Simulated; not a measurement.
## Nudged elastic band, with input and output: BSiH₅Cl₂ (part 2 of 2)

The same run, continued: BSiH₅Cl₂; RHF/cc-pVDZ. The run did not end well. It belongs to a series of runs on one base structure; here: band between the two ends.

Geometry of the input (Å):
```
B  -0.0795  -1.3505  -0.1446
Cl -0.4146  -2.4046  1.2163
Cl 1.5733  -1.0170  -0.6319
H  -0.9759  -0.8569  -0.7427
Si 0.6011  3.3141  1.2279
H  2.0174  3.5097  1.6279
H  0.4963  3.3160  -0.2543
H  -0.2311  4.4095  1.7846
H  0.1146  2.0120  1.7536
```

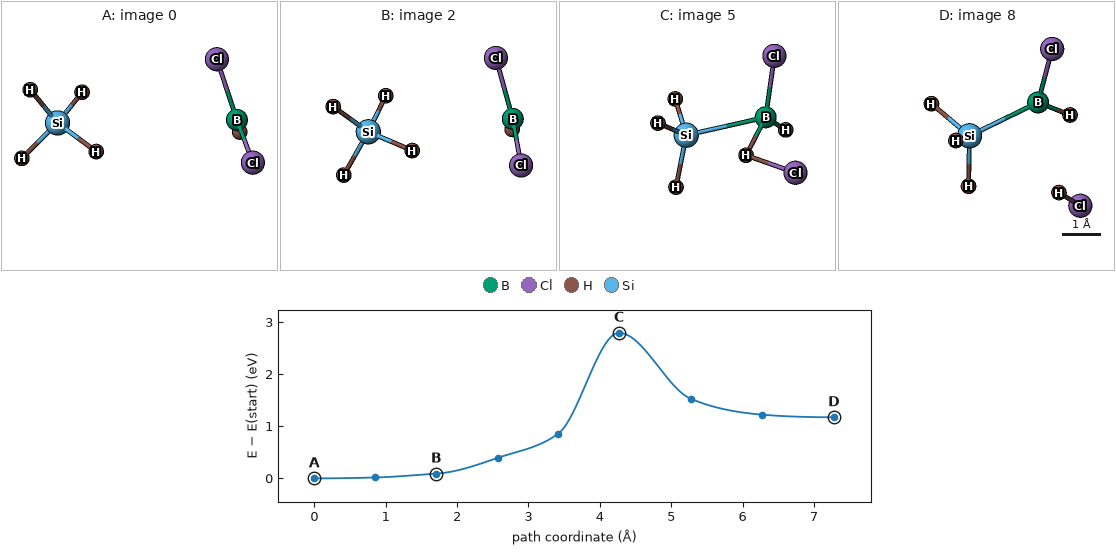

Fig. 1: Images of the last band (counted from 0; ball-and-stick, seen at a tilt) above the energy along the path; the line is a cubic interpolation that uses the forces. The highest image is number 5, 2.796 eV above the start and 1.622 eV above the end (the climbing image); the end lies 1.174 eV above the start. The path is 7.28 Å long. The band had not converged after 60 iterations.

```
Unfinished report: {"positions_ang":[[0.1852546680691862,0.2964709874585163,0.17504649933314964],[-0.2188629466920381,-0.7012376154056976,2.116759029308622],[1.6791646874315085,-0.38889773616410467,-0.527065599290383],[-0.8583082056739036,0.18002931301777095,-0.37427887821059286],[0.4882577236430062,2.3850959037130837,0.7150609061707022],[1.7403954887018058,2.6332503255665656,1.4669288658672655],[0.5911904335442046,2.869756560318021,-0.6813789195135879],[-0.6741083436611616,2.9961945790267253,1.4044867548619375],[0.16871550463739124,0.661638692469119,1.5412423514728868]],"unchecked":["starts","cluster_reference","orbital_swaps","neighbouring_geometries","increment"],"mean_field":{"relativity":"none","state":{"energy":{"ev":-33619.50523202315,"hartree":-1235.4940291577373},"converged":true,"gradient_ev":0.00007949637807230174,"stability":{"kind":"minimum","curvature_ev":26.76718465752635},"curvature_floor_ev":0.00030000000000000003,"spin_squared":0.0},"others":[],"fillings":{"estimated":0,"unestimated":0,"tried":0,"untried":0,"excluded_magnetic_sites":0},"n_dropped_functions":0,"n_trapped_functions":0,"passes":{"evaluations":1,"products":14},"factors":{"origin":"Cholesky decomposition","count":1039,"bound_ev":0.0011055395720428677},"gradient_stop_ev":0.00009,"reference_kind":"stationary","symmetry":{"irreps":["A"],"axes":[[0.9998095232542805,0.019398294734112434,-0.002150202654856357],[-0.0194890130389258,0.9982017498723998,-0.05668725537938356],[0.001046699965140713,0.05671836310303195,0.9983896692705185]],"occupied":[{"A":29},{"A":29}]},"held":{"pivots":1038,"left_out":0,"joined":1},"density_repulsion":{"missed_ev":0.000011925122806483727,"excess_ev":0.0,"most_excess_ev":0.0001566,"are_drawn_again":false,"n_first_factors":1039,"energy_change_ev":0.0,"n_dropped_ends":0}},"factors":{"origin":"Cholesky decomposition","count":1039,"bound_ev":0.0011055395720428677},"n_frozen":0,"n_occupied":[29,29],"n_virtual":[64,64],"reference":{"ev":-33619.50523202315,"hartree":-1235.4940291577373},"total":{"ev":-33619.50523202315,"hartree":-1235.4940291577373},"forces_ev_per_angstrom":[[0.00002424733642416571,-7.094860225659873e-6,-0.000039049085742297646],[-8.464418473023543e-6,-0.00001797829399305811,0.00002366256626691307],[-0.000016230590184900065,0.000014671968328584826,0.000013058572667951272],[-2.540101706605797e-6,2.110780245677121e-6,5.596205437030111e-6],[-3.0883926884137918e-6,-1.8652412130925514e-7,2.3489041901224435e-6],[9.82649561056631e-9,-1.3168990365353082e-6,-6.759315202699708e-7],[-9.444858224542835e-7,8.740317356158073e-7,6.703356316650162e-8],[1.0990603579746678e-6,-5.644092303716469e-7,1.104894230080003e-6],[5.911769407640685e-6,9.484203069171307e-6,-6.113160559094811e-6]],"charge_distribution":{"dipole_moment_e_ang":[-0.10057626126214599,0.5531980732718251,0.0017749293108712434],"mulliken_charges_e":[-0.0023116841401433774,-0.24352593582727522,-0.1718568360500079,0.0010249521900358438,0.3877208240031145,-0.07018561845230242,-0.06972236972769741,-0.08011383329901234,0.24897050130329312],"lowdin_charges_e":[-0.7527615457101531,0.15424087670954023,0.34985371196082227,-0.006501358831882076,0.3486290204205442,-0.050864564295590275,-0.034949294534028175,-0.05557139056397453,0.04792454484472897]},"n_threads":2,"memory_gib":2.556818182580173,"seconds":{"hamiltonian":1.093663739,"orbitals":0.0,"second_order":0.0,"solver_start":0.0,"cycles":0.0,"cycle":0.0,"perturbative":0.0,"full_ci_increment":0.0,"forces":0.0}}
this run last wrote the band of iteration 60 to [file]
Error: NEB band did not converge after 60 iterations: max|band force component| = 1.87e0 eV/Å (threshold 5.0e-2); raise `neb.max_iterations` in a new run, which can start from the last band evaluated (`neb.initial_path`, with `crystal.atoms` and `neb.final_atoms` set to its first and last images), add images, or start from endpoints closer to local minima. Where this run's directory can be resumed (`checkpoint.write`), a resume goes on for up to `neb.max_iterations` more; to start a new run from the last band, take its images' positions from the `neb_iteration` event of iteration 60 (`data.images[].positions_ang`), in the event stream of the run that computed that iteration (not this run's, if it was resumed behind it). With `checkpoint.write`, `steps/00-neb/state/checkpoint.json` in the run directory holds the last saved band, under `neb.evaluated.images[].positions_ang` (a band under a hybrid functional on support functions is neither saved nor resumed: `neb.initial_path` says where its path is): check the last entry of `neb.iterations` there, which is earlier than 60 if that iteration was not saved or its write failed. If the band's step has no `state` directory and holds `state.next`, a write was cut short, and the file is under `state.next` instead (behind a loss of power it can be under `state.prev`)
this run wrote the band of iteration 60 to [file] as well, whether or not its events were kept: a new run's `neb.initial_path` can list its `images[].positions_ang`
a run's events are kept only if it was started with --events-out <file>, and are in that file
```

The last band as extended XYZ (Å, eV, eV/Å)
```
9
Properties=species:S:1:pos:R:3:forces:R:3 image=0 energy=-33622.30108
B    -0.0795   -1.3505   -0.1446    0.0110   0.0089   0.0022
Cl   -0.4146   -2.4046    1.2163    0.0125   0.0133  -0.0235
Cl    1.5733   -1.0170   -0.6319   -0.0204  -0.0134   0.0163
H    -0.9759   -0.8569   -0.7427   -0.0024  -0.0088   0.0063
Si    0.6011    3.3141    1.2279    0.0099  -0.0165  -0.0213
H     2.0174    3.5097    1.6279    0.0162   0.0032   0.0039
H     0.4963    3.3160   -0.2543   -0.0002   0.0005  -0.0036
H    -0.2311    4.4095    1.7846   -0.0181   0.0289   0.0147
H     0.1146    2.0120    1.7536   -0.0086  -0.0162   0.0050
9
Properties=species:S:1:pos:R:3:forces:R:3 image=1 energy=-33622.28323
B    -0.0325   -1.0923   -0.0874   -0.4307   0.5092   0.0448
Cl   -0.3669   -2.0172    1.3618    0.0989  -0.1438  -0.0232
Cl    1.5849   -0.9118   -0.7253    0.1280  -0.1380  -0.0294
H    -0.9332   -0.4974   -0.6028    0.2033  -0.2511   0.0012
Si    0.5723    3.0937    1.1782   -0.0054  -0.0588  -0.0588
H     1.9461    3.3902    1.6614   -0.0194  -0.0048  -0.0047
H     0.5574    3.0826   -0.3124   -0.0024   0.0031   0.0946
H    -0.3709    4.1259    1.6785    0.0003   0.0195   0.0001
H     0.1446    1.7586    1.6848    0.0274   0.0648  -0.0247
9
Properties=species:S:1:pos:R:3:forces:R:3 image=2 energy=-33622.20897
B    -0.0277   -0.8442   -0.0171   -0.0893   0.7787   0.0329
Cl   -0.3516   -1.5845    1.5243   -0.0439  -0.4072   0.1609
Cl    1.5961   -0.6712   -0.6352    0.3188  -0.2760  -0.1327
H    -0.8930   -0.2862   -0.6013   -0.1832  -0.2766  -0.1145
Si    0.5601    2.8732    1.1113   -0.0136  -0.0799   0.1005
H     1.9019    3.2528    1.6260   -0.0417   0.0414  -0.0089
H     0.5522    2.9297   -0.3699    0.0049   0.0237  -0.0590
H    -0.4873    3.7773    1.6499    0.0342   0.0700   0.0134
H     0.2509    1.4855    1.5489    0.0137   0.1258   0.0073
9
Properties=species:S:1:pos:R:3:forces:R:3 image=3 energy=-33621.90782
B     0.0674   -0.4815    0.1055   -1.8755  -0.3815   0.6813
Cl   -0.3035   -1.3009    1.6335    0.1079  -0.3216   0.0180
Cl    1.6687   -0.4475   -0.4902    1.1173  -0.0442  -0.6788
H    -0.9121   -0.0664   -0.4537    0.6597   0.0223  -0.1979
Si    0.5272    2.6523    1.0009   -0.2605   1.1358  -0.0059
H     1.8398    2.9750    1.5674    0.3240   0.1816   0.1410
H     0.5448    2.8209   -0.4636   -0.0067   0.0372  -0.1867
H    -0.5553    3.4846    1.5993    0.1509   0.0927  -0.0490
H     0.2246    1.2959    1.3378   -0.2171  -0.7222   0.2782
9
Properties=species:S:1:pos:R:3:forces:R:3 image=4 energy=-33621.44228
B     0.0875   -0.1003    0.3309   -0.1396  -0.5867   0.2374
Cl   -0.2658   -1.0420    1.8525   -0.0648  -0.4553  -0.2928
Cl    1.6642   -0.3797   -0.5042   -0.0385  -0.0318   0.0746
H    -0.8345    0.2051   -0.3579    0.0198  -0.0009   0.0734
Si    0.5013    2.5084    0.8521    0.0212   0.1768   0.1566
H     1.7766    2.7662    1.5425    0.0665   0.2217   0.0441
H     0.5726    2.7839   -0.5969   -0.0369  -0.1722   0.0589
H    -0.6813    3.1295    1.4766    0.0027   0.2255   0.0517
H     0.2811    1.0612    1.2411    0.1696   0.6229  -0.4038
9
Properties=species:S:1:pos:R:3:forces:R:3 image=5 energy=-33619.50523
B     0.1853    0.2965    0.1750    0.0000   0.0000   0.0000
Cl   -0.2189   -0.7012    2.1168    0.0000   0.0000   0.0000
Cl    1.6792   -0.3889   -0.5271    0.0000   0.0000   0.0000
H    -0.8583    0.1800   -0.3743    0.0000   0.0000   0.0000
Si    0.4883    2.3851    0.7151    0.0000   0.0000   0.0000
H     1.7404    2.6332    1.4669    0.0000   0.0000   0.0000
H     0.5912    2.8698   -0.6814    0.0000   0.0000   0.0000
H    -0.6741    2.9962    1.4045    0.0000   0.0000   0.0000
H     0.1687    0.6616    1.5412    0.0000   0.0000   0.0000
9
Properties=species:S:1:pos:R:3:forces:R:3 image=6 energy=-33620.77076
B     0.2375    0.5179   -0.1807    0.0366   0.1430  -0.2323
Cl   -0.2926   -0.7695    2.5016   -0.0550  -0.0537   0.2252
Cl    1.6602   -0.4312   -0.6336   -0.0034  -0.0174  -0.0703
H    -0.8328    0.0726   -0.4518    0.0233  -0.0611  -0.0644
Si    0.5053    2.4285    0.5190    0.0098   0.0270  -0.1143
H     1.7313    2.5818    1.3512   -0.0118  -0.0375  -0.0535
H     0.6342    3.2058   -0.7383    0.0350   0.2219  -0.0223
H    -0.6554    2.9325    1.3077    0.0059  -0.0462  -0.0547
H     0.1140    0.3939    2.1616   -0.0403  -0.1761   0.3865
9
Properties=species:S:1:pos:R:3:forces:R:3 image=7 energy=-33621.07751
B     0.2291    0.5731   -0.4096   -0.0006   0.0064  -0.0294
Cl   -0.4409   -0.7298    2.6231   -0.0192   0.0065   0.0173
Cl    1.6569   -0.3985   -0.8094    0.0000   0.0037  -0.0214
H    -0.8251    0.1004   -0.7040    0.0014   0.0026  -0.0324
Si    0.4796    2.4358    0.4026   -0.0036   0.0009  -0.0162
H     1.6619    2.4662    1.3105   -0.0095  -0.0142  -0.0061
H     0.7043    3.4015   -0.7092    0.0089   0.0245   0.0023
H    -0.7160    2.8688    1.1777   -0.0084  -0.0080  -0.0185
H     0.3520    0.2148    2.9551    0.0311  -0.0223   0.1043
9
Properties=species:S:1:pos:R:3:forces:R:3 image=8 energy=-33621.12753
B     0.2216    0.6405   -0.5517   -0.0124  -0.0069  -0.0093
Cl   -0.5228   -0.4911    2.8693    0.0004   0.0014   0.0000
Cl    1.6739   -0.2952   -0.9554    0.0117  -0.0025   0.0073
H    -0.8140    0.1402   -0.8712   -0.0002   0.0114   0.0043
Si    0.4265    2.4730    0.3356   -0.0132  -0.0076  -0.0059
H     1.4412    2.4105    1.4220    0.0158   0.0034   0.0153
H     0.8952    3.4471   -0.6910    0.0004   0.0032  -0.0091
H    -0.8608    2.9611    0.8988   -0.0042   0.0034  -0.0001
H     0.6407   -0.3539    3.3804    0.0017  -0.0057  -0.0025
```

What the run reported

| quantity | value |
| --- | --- |
| outcome | not converged |
| highest image above the start (band not converged) | 2.796 eV |
| highest image above the end | 1.622 eV |
| wall time | 8.7 min (CPU time 16 min) |
| peak memory | 0.2 GiB |

What went wrong

The run did not converge: “NEB band did not converge after 60 iterations: max|band force component| = 1.87e0 eV/Å (threshold 5.0e-2); raise `neb.max_iterations` in a new run, which can start from the last band evaluated (`neb.initial_path`, with `crystal.atoms` and `neb.final_atoms` set to its first and last images), add images, or start from endpoints closer to local minima …” Its last values aren't those of a finished run.

Hardware: 2 threads of Arm Neoverse V1. The host was shared, and the program was a development build.
